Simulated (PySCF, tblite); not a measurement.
# C5H10O: protonation, NMR shifts

Wanted: protonation, NMR shifts for C5H10O (`CC[C@@H]1O[C@H]1C`).

Computed with tblite 0.8.0 and PySCF 2.14.0 and routines of our own; the level stands in each step. Atoms count from 0.

## Step 1: The system as given

16 atoms, charge 0, multiplicity 1; geometry from: start built from the parent or by distance geometry.

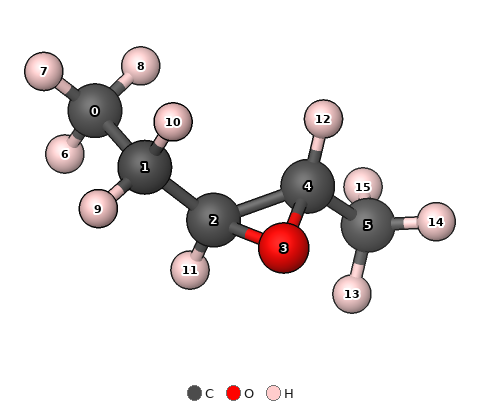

The starting geometry (carbon dark grey, oxygen red, hydrogen pink).

## Step 2: Geometry optimisation with GFN2-xTB

What the job is given:

```
{"job": {"kind": "relax", "xc": "GFN2-xTB", "basis": "xTB"}, "charge": 0, "multiplicity": 1}
C      2.157900    -0.569100     0.114300
C      1.304900     0.667300     0.463400
C      0.024600     0.655700    -0.232100
O     -1.020100     1.450600     0.387600
C     -1.219300     0.013000     0.373700
C     -2.361000    -0.421000    -0.502900
H      2.342100    -0.586800    -0.967700
H      3.112200    -0.538900     0.651300
H      1.625700    -1.492600     0.386600
H      1.862100     1.563000     0.228800
H      1.156400     0.674400     1.565200
H      0.093500     0.741800    -1.309700
H     -1.144800    -0.538300     1.301900
H     -2.430000     0.185400    -1.410400
H     -3.298800    -0.325900     0.059100
H     -2.220400    -1.460900    -0.773000
```

On the command line:

```console
> OMP_NUM_THREADS=1 python redox_run.py task.json out
```

One launch serves the whole session: the jobs run in the order shown.

Standard output:

```text
step      E/eV     max force
  0    -539.95849    3.251
  1    -540.12196    1.097
  2    -540.14537    0.524
  3    -540.15581    0.346
  4    -540.16644    0.244
  5    -540.17034    0.183
  6    -540.17357    0.137
  7    -540.17554    0.157
  8    -540.17733    0.107
  9    -540.17846    0.078
 10    -540.17931    0.077
 11    -540.18006    0.086
 12    -540.18092    0.105
 13    -540.18191    0.118
 14    -540.18297    0.108
 15    -540.18395    0.075
 16    -540.18479    0.072
 17    -540.18550    0.076
 18    -540.18614    0.064
 19    -540.18675    0.052
 20    -540.18731    0.054
 21    -540.18778    0.050
 22    -540.18821    0.052
 23    -540.18871    0.052
 24    -540.18935    0.066
 25    -540.19001    0.064
 26    -540.19053    0.056
 27    -540.19092    0.054
 28    -540.19134    0.045
 29    -540.19184    0.064
 30    -540.19228    0.055
 31    -540.19253    0.030
 32    -540.19263    0.023
 33    -540.19270    0.018
 34    -540.19274    0.013
 35    -540.19276    0.009
```

Hardware: 1 thread of Arm Neoverse N1, shared host.

Relaxation path: (not every step is listed)

```
step  energy from step 0 (eV)  largest force (eV/Å)
   0                   0.0000                3.2507
   1                  -0.1635                1.0973
   2                  -0.1869                0.5238
   3                  -0.1973                0.3460
   4                  -0.2079                0.2442
   5                  -0.2119                0.1833
   6                  -0.2151                0.1371
   7                  -0.2170                0.1571
   8                  -0.2188                0.1073
  10                  -0.2208                0.0773
  12                  -0.2224                0.1049
  14                  -0.2245                0.1083
  16                  -0.2263                0.0719
  18                  -0.2277                0.0645
  20                  -0.2288                0.0538
  22                  -0.2297                0.0524
  24                  -0.2309                0.0657
  26                  -0.2320                0.0557
  28                  -0.2328                0.0448
  30                  -0.2338                0.0554
  31                  -0.2340                0.0305
  32                  -0.2341                0.0231
  33                  -0.2342                0.0182
  34                  -0.2342                0.0132
  35                  -0.2343                0.0090
```

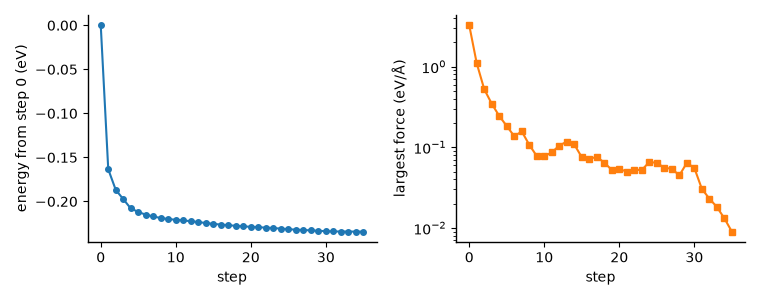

Energy and largest force along the relaxation.

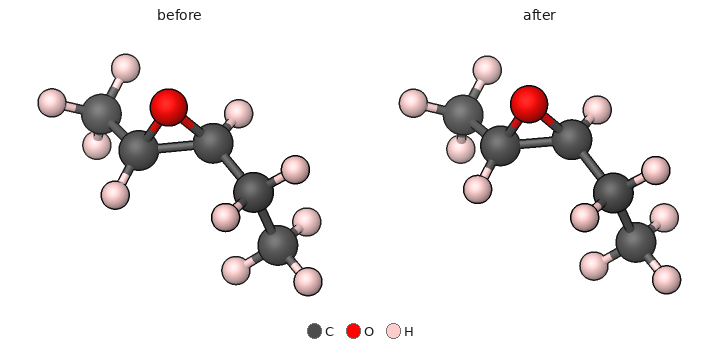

The geometry before (left) and after (right).

Close pairs (by a distance rule), those that changed most:

```
  bond  before (Å)  after (Å)  change (Å)
 C2–C4       1.526      1.467      -0.059
 C1–C2       1.457      1.511      +0.054
 C2–O3       1.452      1.402      -0.050
 O3–C4       1.451      1.403      -0.049
C1–H10       1.112      1.091      -0.020
 C0–C1       1.542      1.525      -0.017
 C0–H8       1.100      1.088      -0.013
 C1–H9       1.081      1.092      +0.012
```

The next job starts from the end point, and lists it.

## Step 3: Infrared spectrum with GFN2-xTB

What the job is given:

```
{"job": {"kind": "ir", "xc": "GFN2-xTB", "basis": "xTB"}, "charge": 0, "multiplicity": 1}
C      2.103367    -0.588400     0.085132
C      1.323511     0.651186     0.510667
C     -0.011749     0.717574    -0.194230
O     -1.030638     1.488330     0.382086
C     -1.216743     0.098009     0.366855
C     -2.308585    -0.463666    -0.507997
H      2.267703    -0.583988    -0.989939
H      3.070610    -0.616093     0.579968
H      1.555881    -1.491760     0.343818
H      1.895218     1.550810     0.272326
H      1.154787     0.639407     1.588980
H      0.050311     0.797816    -1.278709
H     -1.130279    -0.370746     1.345954
H     -2.375156     0.100993    -1.434685
H     -3.267392    -0.405598     0.002748
H     -2.096044    -1.505986    -0.736750
```

Standard output:

```text
mode    cm-1     km/mol
  1      72.1      1.43
  2     155.5      0.69
  3     158.4      0.69
  4     197.5      0.40
  5     291.3      0.19
  6     365.0      2.15
  7     442.1      0.93
  8     501.9     12.61
  9     805.7      4.65
 10     866.0      2.51
 11     885.4      9.37
 12     974.3     12.57
 13     986.5      8.71
 14    1045.3      9.81
 15    1052.6     11.48
 16    1094.3      2.56
 17    1118.0     36.25
 18    1135.9     16.96
 19    1139.6      9.82
 20    1154.4      3.89
 21    1233.6      3.61
 22    1263.7      2.39
 23    1303.3     17.16
 24    1335.7      5.06
 25    1401.6      7.66
 26    1412.7      1.54
 27    1469.4      6.61
 28    1484.4     14.62
 29    1485.4      3.32
 30    1497.7     17.82
 31    1499.9      5.13
 32    1505.3      5.49
 33    2966.2      9.58
 34    2975.0     13.58
 35    2982.3     68.53
 36    2995.7     43.32
 37    3028.1     24.56
 38    3034.6     18.54
 39    3036.9     53.20
 40    3040.3     39.56
 41    3046.6     24.97
 42    3047.6     31.33
ZPE 367.779  H(298)-E 389.319  G(298)-E 286.780 kJ/mol  S 343.92 J/(mol K)
```

Hardware: 1 thread of Arm Neoverse N1, shared host.

Which atoms move in the most intense modes:

```
cm⁻¹  km/mol                                 atoms
1118    36.2  C4 23 %, H14 14 %, H12 12 %, O3 11 %
2982    68.5           H12 39 %, H9 27 %, H11 26 %
2996    43.3                              H10 77 %
3028    24.6                    H15 73 %, H14 17 %
3037    53.2                      H6 47 %, H8 41 %
3040    39.6             H8 45 %, H6 35 %, H7 12 %
3047    25.0                               H7 80 %
3048    31.3                              H13 90 %
```

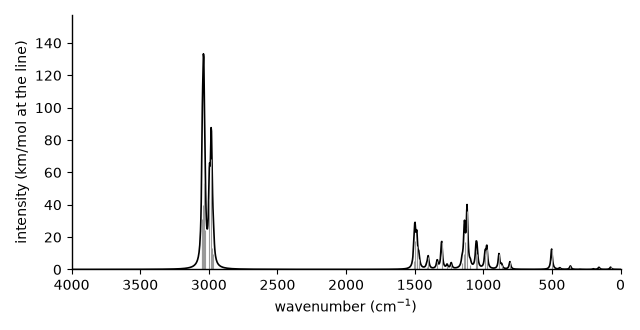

The infrared spectrum from these modes, unscaled. Lines are broadened to a width of 14 cm⁻¹ (Lorentzian).

## Step 4: Relaxing the molecule at PBE0-D3(BJ)/def2-SVP

The job, as its differences from that of step 3:

```diff
@@ -1,2 +1,2 @@
-{"job": {"kind": "ir", "xc": "GFN2-xTB", "basis": "xTB"}, "charge": 0, "multiplicity": 1}
+{"job": {"xc": "PBE0", "basis": "def2-SVP", "d3": "d3bj", "grid": 1, "kind": "geom"}, "charge": 0, "multiplicity": 1}
 C      2.103367    -0.588400     0.085132
```

Standard output:

```text
step   0  E = -271.23447228  max force = 0.012240
step   1  E = -271.23611659  max force = 0.003258
step   2  E = -271.23618818  max force = 0.000491
step   3  E = -271.23621611  max force = 0.000608
step   4  E = -271.23622241  max force = 0.000502
step   5  E = -271.23622218  max force = 0.000122
optimisation converged
```

Wall time 63 s (1 thread of Arm Neoverse N1, shared host); peak memory 0.52 GiB.

Along the way:

```
step  energy from step 0 (eV)  largest force component (eV/Å)
   0                   0.0000                          0.6294
   1                  -0.0447                          0.1675
   2                  -0.0467                          0.0252
   3                  -0.0475                          0.0313
   4                  -0.0476                          0.0258
   5                  -0.0476                          0.0063
```

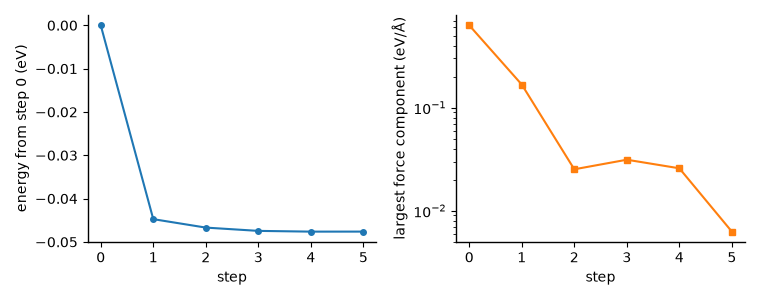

Energy and largest force along the relaxation.

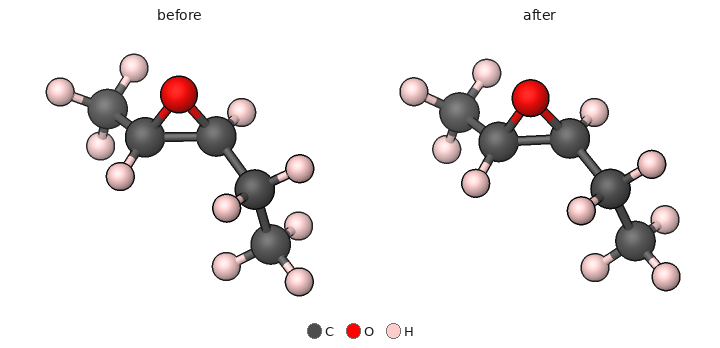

The geometry before (left) and after (right).

Distances of close pairs at the start and the end, largest changes first:

```
  bond  before (Å)  after (Å)  change (Å)
 C0–H6       1.088      1.102      +0.014
 C0–H8       1.088      1.101      +0.014
C5–H14       1.088      1.101      +0.013
 C0–H7       1.087      1.100      +0.013
 O3–C4       1.403      1.416      +0.013
C5–H15       1.088      1.101      +0.013
C2–H11       1.089      1.102      +0.013
C5–H13       1.087      1.100      +0.012
```

The final coordinates are the input of the step that follows.

```
                         at the end point                value
  point group (found at 0.08 Å tolerance)                   C1
rotational constants (GHz, main isotopes)  7.355, 2.118, 1.807
                        dipole moment (D)                 1.91
```

## Step 5: Single point (C₅H₁₀O): M06-2X/def2-TZVP

Geometry: PBE0-D3(BJ)/def2-SVP.

What the job is given:

```
{"job": {"kind": "sp", "xc": "M06-2X", "basis": "def2-TZVP", "grid": 3}, "charge": 0, "multiplicity": 1}
C      2.199743    -0.452133    -0.016608
C      1.296804     0.659989     0.494452
C     -0.048991     0.666422    -0.175539
O     -1.076176     1.410134     0.447688
C     -1.222922     0.002825     0.399059
C     -2.350708    -0.529036    -0.433119
H      2.365087    -0.369591    -1.102721
H      3.185798    -0.422458     0.469709
H      1.761123    -1.443902     0.175867
H      1.773276     1.641853     0.330832
H      1.142404     0.572030     1.582092
H     -0.023288     0.768213    -1.272458
H     -1.082714    -0.489644     1.373831
H     -2.390838    -0.018578    -1.406135
H     -3.313991    -0.368055     0.075191
H     -2.235207    -1.610196    -0.605832
```

Standard output:

```text
coarse grid: 55800 points
cycle   1  E = -271.6443438737  dE =  9.640e-01  |g| = 5.863e-01  |ddm| = 2.770e+00
cycle   2  E = -271.6141699521  dE =  3.017e-02  |g| = 7.634e-01  |ddm| = 1.340e+00
cycle   3  E = -271.7158496074  dE = -1.017e-01  |g| = 7.485e-02  |ddm| = 8.723e-01
cycle   4  E = -271.7167821260  dE = -9.325e-04  |g| = 3.467e-02  |ddm| = 6.849e-02
cycle   5  E = -271.7170660384  dE = -2.839e-04  |g| = 5.099e-03  |ddm| = 3.390e-02
cycle   6  E = -271.7170724853  dE = -6.447e-06  |g| = 1.176e-03  |ddm| = 6.206e-03
final grid: 182752 points
cycle   7  E = -271.7183983171  dE = -6.952e-06  |g| = 1.572e-03  |ddm| = 1.552e-02
cycle   8  E = -271.7183984205  dE = -1.034e-07  |g| = 1.510e-03  |ddm| = 2.726e-03
cycle   9  E = -271.7183989135  dE = -4.930e-07  |g| = 2.662e-04  |ddm| = 1.100e-03
cycle  10  E = -271.7183989238  dE = -1.036e-08  |g| = 1.113e-04  |ddm| = 3.374e-04
cycle  11  E = -271.7183989263  dE = -2.443e-09  |g| = 1.091e-05  |ddm| = 1.196e-04
converged SCF energy = -271.7183989263
```

Wall time 57 s (1 thread of Arm Neoverse N1, shared host); peak memory 0.75 GiB.

## Step 6: Geometry optimisation with GFN2-xTB

This step treats C₅H₁₁O+, `CC[C@@H]1[OH+][C@H]1C`.

What the job is given:

```
{"job": {"kind": "relax", "xc": "GFN2-xTB", "basis": "xTB"}, "charge": 1, "multiplicity": 1}
C      2.216000    -0.458300    -0.021900
C      1.286100     0.668600     0.471400
C     -0.031500     0.658800    -0.172300
O     -1.078700     1.424800     0.427100
C     -1.226100    -0.001000     0.410400
C     -2.361700    -0.530800    -0.441900
H      2.365500    -0.363800    -1.113700
H      3.197200    -0.413400     0.474700
H      1.770100    -1.450700     0.174600
H      1.763900     1.639200     0.336100
H      1.135500     0.568100     1.575200
H     -0.031700     0.761500    -1.272600
H     -1.093900    -0.487300     1.390400
H     -2.383400    -0.020500    -1.415000
H     -3.321500    -0.351100     0.075700
H     -2.241600    -1.608300    -0.584800
H     -1.400400     1.976400    -0.298000
```

Standard output:

```text
step      E/eV     max force
  0    -541.28235    1.948
  1    -541.42517    0.854
  2    -541.47221    0.742
  3    -541.50143    0.618
  4    -541.52720    0.471
  5    -541.55290    0.430
  6    -541.56809    0.290
  7    -541.57702    0.284
  8    -541.58206    0.223
  9    -541.58472    0.105
 10    -541.58616    0.086
 11    -541.58722    0.090
 12    -541.58800    0.073
 13    -541.58853    0.051
 14    -541.58893    0.050
 15    -541.58930    0.065
 16    -541.58961    0.058
 17    -541.58984    0.031
 18    -541.59002    0.033
 19    -541.59020    0.043
 20    -541.59036    0.042
 21    -541.59047    0.023
 22    -541.59056    0.025
 23    -541.59066    0.034
 24    -541.59081    0.051
 25    -541.59097    0.050
 26    -541.59113    0.033
 27    -541.59128    0.035
 28    -541.59148    0.038
 29    -541.59175    0.061
 30    -541.59206    0.061
 31    -541.59234    0.037
 32    -541.59255    0.036
 33    -541.59270    0.031
 34    -541.59282    0.036
 35    -541.59293    0.028
 36    -541.59301    0.026
 37    -541.59310    0.029
 38    -541.59317    0.029
 39    -541.59323    0.020
 40    -541.59327    0.016
 41    -541.59330    0.016
 42    -541.59335    0.020
 43    -541.59339    0.023
 44    -541.59344    0.024
 45    -541.59348    0.022
 46    -541.59351    0.016
 47    -541.59354    0.013
 48    -541.59355    0.012
 49    -541.59357    0.016
 50    -541.59360    0.021
 51    -541.59365    0.023
 52    -541.59372    0.028
 53    -541.59380    0.022
 54    -541.59388    0.020
 55    -541.59395    0.021
 56    -541.59401    0.020
 57    -541.59406    0.023
 58    -541.59411    0.021
 59    -541.59415    0.016
 60    -541.59419    0.019
 61    -541.59423    0.020
 62    -541.59428    0.020
 63    -541.59433    0.018
 64    -541.59439    0.021
 65    -541.59446    0.023
 66    -541.59452    0.023
 67    -541.59456    0.021
 68    -541.59460    0.018
 69    -541.59462    0.013
 70    -541.59464    0.016
 71    -541.59466    0.018
 72    -541.59467    0.014
 73    -541.59469    0.009
```

Relaxation path: (not every step is listed)

```
step  energy from step 0 (eV)  largest force (eV/Å)
   0                   0.0000                1.9480
   1                  -0.1428                0.8537
   2                  -0.1899                0.7423
   3                  -0.2191                0.6177
   4                  -0.2449                0.4707
   5                  -0.2706                0.4304
   6                  -0.2857                0.2896
   7                  -0.2947                0.2841
   8                  -0.2997                0.2230
  14                  -0.3066                0.0500
  20                  -0.3080                0.0422
  26                  -0.3088                0.0335
  32                  -0.3102                0.0359
  38                  -0.3108                0.0292
  44                  -0.3111                0.0241
  50                  -0.3113                0.0206
  56                  -0.3117                0.0198
  62                  -0.3119                0.0197
  68                  -0.3123                0.0182
  69                  -0.3123                0.0127
  70                  -0.3123                0.0158
  71                  -0.3123                0.0185
  72                  -0.3123                0.0142
  73                  -0.3123                0.0086
```

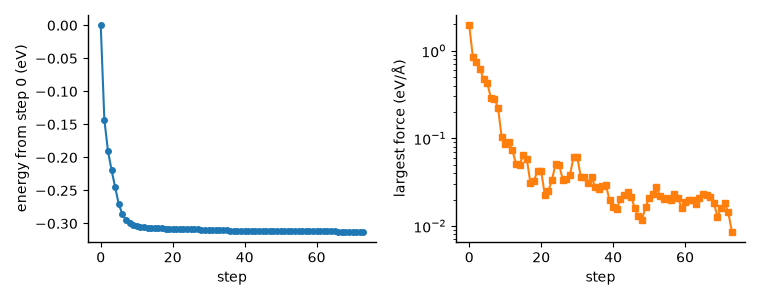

Energy and force, step by step.

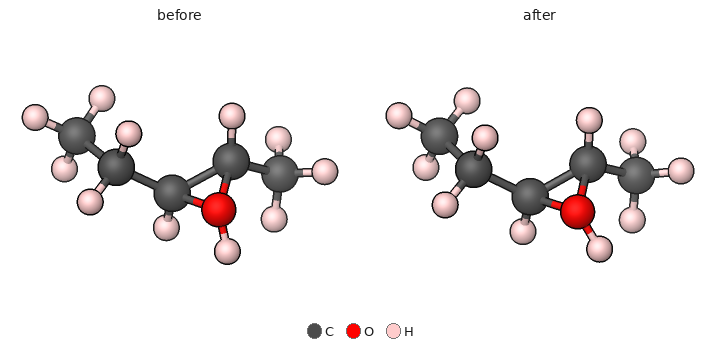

The geometry before (left) and after (right).

Close pairs (by a distance rule), those that changed most:

```
  bond  before (Å)  after (Å)  change (Å)
 C2–O3       1.429      1.473      +0.044
 C1–C2       1.466      1.502      +0.035
 O3–C4       1.433      1.468      +0.035
C1–H10       1.119      1.090      -0.028
 C4–C5       1.515      1.492      -0.023
 C0–H6       1.106      1.086      -0.020
 C0–H8       1.106      1.086      -0.019
C2–H11       1.105      1.087      -0.018
```

The next job starts from the end point, and lists it.

[end of part 1 of 3]
